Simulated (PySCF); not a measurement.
## SiH₇O₂ (charge +1): geometry relaxation

System: SiH₇O₂, charge +1.
Method: PBE0-D3(BJ)/def2-SVPD geometry optimisation, gas phase (PySCF 2.14.0).

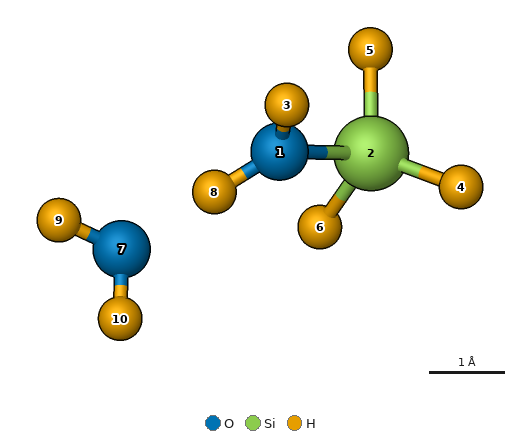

*The structure as given in the input (ball-and-stick view, seen at a tilt; atoms are numbered from 1 in the order of the input).*

Bond lengths as drawn: H–O 0.96 to 1.02 Å, H–Si 1.45 to 1.46 Å and O–Si 1.78 Å.

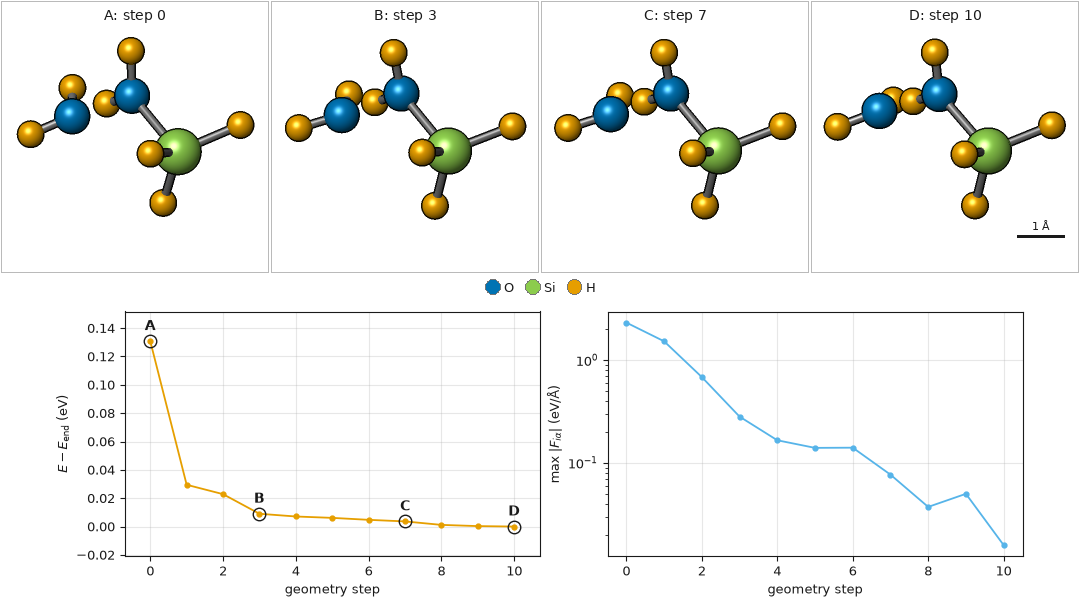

*Frames of the relaxation (ball-and-stick view, seen at a tilt) above the curves, on which the letters mark them (steps are counted from 0).*

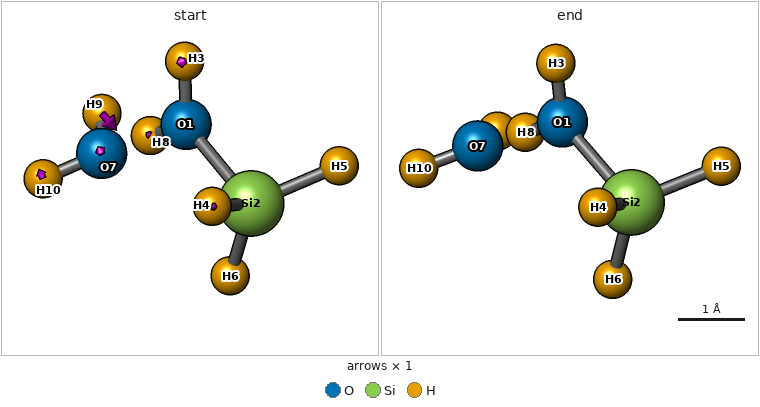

*Before (left) and after (right) the relaxation, at one scale (ball-and-stick view, seen at a tilt). The pink arrows give the displacements, at true length.*

The largest move after the best rigid fit is that of H9, 0.37 Å. By element the largest moves are H 0.37 Å, O 0.15 Å, Si 0.04 Å. Among the contacts that change: O1–H3 1.010 → 0.967 Å, O1–H8 1.024 → 1.064 Å, Si2–H4 1.448 → 1.479 Å, Si2–H5 1.462 → 1.479 Å. Among the angles that change: O1–Si2–H6 95.4° → 99.9°, H9–O7–H10 106.5° → 109.4°, O1–Si2–H5 102.3° → 104.5°. The energy falls by 0.131 eV in 10 geometry steps. Largest force component: 2.3 eV/Å at the start, 0.016 eV/Å at the end. (Atoms are counted from 1 in the order of the input.)

The input that produced these results follows, with the program's output.

Input file:
```
{"job": {"xc": "PBE0", "basis": "def2-SVPD", "d3": "d3bj", "grid": 2, "kind": "geom", "shake": 0.01}, "charge": 1, "multiplicity": 1, "parts": [{"atoms": "0-5", "charge": 0, "multiplicity": 1}, {"atoms": "6-9", "charge": 1, "multiplicity": 1}]}
O     -0.813217    -0.930578     0.473595
Si     0.516499     0.095118    -0.130090
H     -1.741017    -0.857455     0.081816
H      0.085178     1.437408     0.198802
H      0.556164    -0.249652    -1.550666
H      1.532693    -0.481122     0.728108
O     -0.569564    -2.721998     2.172017
H     -0.731262    -1.666532     1.181107
H     -0.986267    -3.579505     2.068398
H     -0.588543    -2.518919     3.123346
```

The first line tells a small driver script what to run in PySCF; the rest is the geometry in Å.

Command:
```bash
OMP_NUM_THREADS=1 python <driver script> task.json out
```

Output:
```
step   0  E = -443.43596119  max force = 0.045093
step   1  E = -443.43968494  max force = 0.029663
step   2  E = -443.43992841  max force = 0.013295
step   3  E = -443.44043684  max force = 0.005480
step   4  E = -443.44050745  max force = 0.003224
step   5  E = -443.44054321  max force = 0.002719
step   6  E = -443.44059392  max force = 0.002730
step   7  E = -443.44063515  max force = 0.001491
step   8  E = -443.44072502  max force = 0.000724
step   9  E = -443.44075649  max force = 0.000970
step  10  E = -443.44076836  max force = 0.000307
optimisation converged
```

Trajectory as extended XYZ (Å, eV, eV/Å), 10 of the 11 frames kept, from step=0 to step=10:
```
10
Properties=species:S:1:pos:R:3:forces:R:3 step=0 energy=-12066.50712
O    -0.8132   -0.9306    0.4736   -2.3188   0.4606  -1.1679
Si    0.5165    0.0951   -0.1301   -0.0434  -0.3674  -0.0465
H    -1.7410   -0.8575    0.0818    1.7111  -0.2113   0.8258
H     0.0852    1.4374    0.1988   -0.1192   0.6293   0.0657
H     0.5562   -0.2497   -1.5507    0.1270   0.0351  -0.3339
H     1.5327   -0.4811    0.7281    0.6269  -0.0794   0.2164
O    -0.5696   -2.7220    2.1720   -0.0161   0.4582   0.4408
H    -0.7313   -1.6665    1.1811    0.0327  -0.5466   0.4891
H    -0.9863   -3.5795    2.0684   -0.0687  -0.3253  -0.0997
H    -0.5885   -2.5189    3.1233    0.0685  -0.0532  -0.3899
10
Properties=species:S:1:pos:R:3:forces:R:3 step=1 energy=-12066.60844
O    -0.8861   -0.9180    0.4892    1.5253  -0.3321   0.3072
Si    0.5236    0.0417   -0.1451   -0.2338  -0.0468   0.0258
H    -1.7781   -0.6875    0.2913   -1.2733   0.3237  -0.2930
H     0.1437    1.4319    0.1829    0.0203   0.0238   0.0001
H     0.5594   -0.2641   -1.5905   -0.0044  -0.0217   0.0019
H     1.6216   -0.5296    0.6576    0.0082  -0.0421   0.0351
O    -0.5967   -2.6958    2.1784   -0.1144  -0.0054  -0.2135
H    -0.7955   -1.6890    1.2104   -0.0106   0.0144   0.0299
H    -0.8488   -3.6144    2.0147    0.0645   0.0637   0.0047
H    -0.6916   -2.5257    3.1216    0.0181   0.0224   0.1018
10
Properties=species:S:1:pos:R:3:forces:R:3 step=2 energy=-12066.61507
O    -0.8597   -0.9434    0.5257   -0.1471   0.6837  -0.5523
Si    0.5215    0.0285   -0.1312   -0.2062  -0.0983   0.0676
H    -1.7802   -0.7084    0.3165    0.3176  -0.1133   0.0833
H     0.1414    1.4217    0.1894    0.0257   0.0036  -0.0059
H     0.5468   -0.2891   -1.5748    0.0078  -0.0045   0.0032
H     1.6275   -0.5361    0.6685    0.0242  -0.0019   0.0020
O    -0.6133   -2.6769    2.1524   -0.0236  -0.3087   0.4358
H    -0.7630   -1.7043    1.2561   -0.0898  -0.1929   0.0660
H    -0.8461   -3.6008    1.9968    0.0423   0.0080  -0.0933
H    -0.6973   -2.5082    3.0994    0.0492   0.0243  -0.0064
10
Properties=species:S:1:pos:R:3:forces:R:3 step=3 energy=-12066.62890
O    -0.8641   -0.9264    0.5063   -0.1849   0.2258  -0.1532
Si    0.5222    0.0357   -0.1371   -0.1043  -0.0435   0.0276
H    -1.7859   -0.6967    0.2998    0.2818  -0.0810   0.0563
H     0.1480    1.4298    0.1848    0.0266   0.0101  -0.0089
H     0.5490   -0.2837   -1.5798    0.0177   0.0056  -0.0079
H     1.6224   -0.5367    0.6670    0.0047   0.0047  -0.0083
O    -0.6117   -2.6867    2.1669   -0.0433  -0.0070   0.0725
H    -0.7715   -1.6926    1.2363   -0.0578  -0.0779   0.0216
H    -0.8434   -3.6082    1.9999    0.0328  -0.0162  -0.0162
H    -0.6956   -2.5170    3.1130    0.0267  -0.0206   0.0165
10
Properties=species:S:1:pos:R:3:forces:R:3 step=4 energy=-12066.63083
O    -0.8691   -0.9251    0.5005    0.1658   0.0169   0.0002
Si    0.5195    0.0329   -0.1369   -0.0203  -0.0185   0.0006
H    -1.7798   -0.6927    0.2899   -0.1613   0.0328  -0.0496
H     0.1570    1.4307    0.1826    0.0023   0.0004  -0.0001
H     0.5530   -0.2829   -1.5806    0.0033  -0.0004  -0.0027
H     1.6199   -0.5403    0.6657   -0.0011  -0.0059   0.0012
O    -0.6151   -2.6808    2.1748   -0.0669  -0.0444  -0.0638
H    -0.7898   -1.6993    1.2270    0.0246   0.0237   0.0675
H    -0.8359   -3.6026    1.9942    0.0400  -0.0142   0.0201
H    -0.6955   -2.5259    3.1232    0.0135   0.0098   0.0266
10
Properties=species:S:1:pos:R:3:forces:R:3 step=6 energy=-12066.63318
O    -0.8652   -0.9105    0.5040   -0.1404  -0.0030   0.0400
Si    0.5235    0.0358   -0.1404    0.0295   0.0082  -0.0119
H    -1.7823   -0.6857    0.2855    0.1305  -0.0385   0.0217
H     0.1735    1.4386    0.1719   -0.0002  -0.0041  -0.0011
H     0.5565   -0.2872   -1.5828   -0.0023   0.0000   0.0006
H     1.6199   -0.5421    0.6648    0.0014   0.0004  -0.0029
O    -0.6336   -2.6827    2.1754   -0.0526   0.0320   0.0070
H    -0.7855   -1.6814    1.2367   -0.0143   0.0083  -0.0217
H    -0.8228   -3.6112    1.9938    0.0296   0.0007  -0.0070
H    -0.7029   -2.5343    3.1266    0.0187  -0.0040  -0.0247
10
Properties=species:S:1:pos:R:3:forces:R:3 step=7 energy=-12066.63430
O    -0.8647   -0.9074    0.5078   -0.0767  -0.0073   0.0350
Si    0.5265    0.0335   -0.1395    0.0185   0.0060  -0.0119
H    -1.7799   -0.6854    0.2843    0.0690  -0.0188   0.0053
H     0.1805    1.4377    0.1702    0.0011  -0.0024   0.0001
H     0.5563   -0.2922   -1.5813    0.0000  -0.0003  -0.0004
H     1.6226   -0.5459    0.6652   -0.0001  -0.0004  -0.0021
O    -0.6444   -2.6782    2.1762   -0.0434  -0.0053  -0.0022
H    -0.7881   -1.6805    1.2386   -0.0106   0.0207  -0.0106
H    -0.8132   -3.6095    1.9888    0.0282   0.0038  -0.0007
H    -0.7073   -2.5372    3.1286    0.0139   0.0041  -0.0125
10
Properties=species:S:1:pos:R:3:forces:R:3 step=8 energy=-12066.63675
O    -0.8638   -0.8878    0.5232   -0.0020  -0.0223   0.0359
Si    0.5381    0.0266   -0.1377    0.0201   0.0028  -0.0097
H    -1.7719   -0.6729    0.2736   -0.0282   0.0020  -0.0093
H     0.2147    1.4387    0.1591   -0.0003  -0.0014   0.0036
H     0.5570   -0.3123   -1.5768   -0.0002  -0.0022   0.0004
H     1.6303   -0.5609    0.6664   -0.0015  -0.0014   0.0006
O    -0.6897   -2.6692    2.1799   -0.0184  -0.0160  -0.0352
H    -0.8039   -1.6667    1.2499    0.0155   0.0372  -0.0121
H    -0.7704   -3.6074    1.9724    0.0140  -0.0019   0.0184
H    -0.7249   -2.5504    3.1359    0.0010   0.0030   0.0074
10
Properties=species:S:1:pos:R:3:forces:R:3 step=9 energy=-12066.63760
O    -0.8633   -0.8724    0.5334    0.0284  -0.0403   0.0499
Si    0.5465    0.0236   -0.1372    0.0049   0.0052  -0.0111
H    -1.7698   -0.6671    0.2710   -0.0382   0.0116  -0.0141
H     0.2387    1.4406    0.1520    0.0012  -0.0004   0.0036
H     0.5573   -0.3247   -1.5742    0.0010  -0.0020   0.0007
H     1.6346   -0.5710    0.6672   -0.0021  -0.0023   0.0021
O    -0.7205   -2.6674    2.1806   -0.0045   0.0075  -0.0372
H    -0.8074   -1.6546    1.2556    0.0039   0.0311  -0.0220
H    -0.7422   -3.6068    1.9655    0.0069  -0.0091   0.0175
H    -0.7379   -2.5570    3.1378   -0.0016  -0.0013   0.0106
10
Properties=species:S:1:pos:R:3:forces:R:3 step=10 energy=-12066.63793
O    -0.8639   -0.8634    0.5406    0.0009  -0.0040   0.0107
Si    0.5510    0.0213   -0.1363   -0.0027  -0.0032  -0.0012
H    -1.7691   -0.6606    0.2693   -0.0050   0.0002   0.0014
H     0.2534    1.4412    0.1493    0.0010  -0.0005   0.0022
H     0.5566   -0.3325   -1.5720    0.0008  -0.0008   0.0006
H     1.6357   -0.5787    0.6686   -0.0006  -0.0009   0.0008
O    -0.7376   -2.6677    2.1787    0.0013   0.0076  -0.0080
H    -0.8120   -1.6485    1.2573    0.0045   0.0096  -0.0158
H    -0.7231   -3.6074    1.9649    0.0027  -0.0070   0.0063
H    -0.7464   -2.5579    3.1363   -0.0029  -0.0011   0.0029
```

Results in brief:

```csv
quantity,value
outcome,converged
total energy,−443.440768 hartree
point group,C1
hardware,"1 CPU thread, shared host"
wall time,55 s
peak memory,0.56 GiB
```

Hardware used: one thread of Arm Neoverse V1. The machine was shared with other jobs.
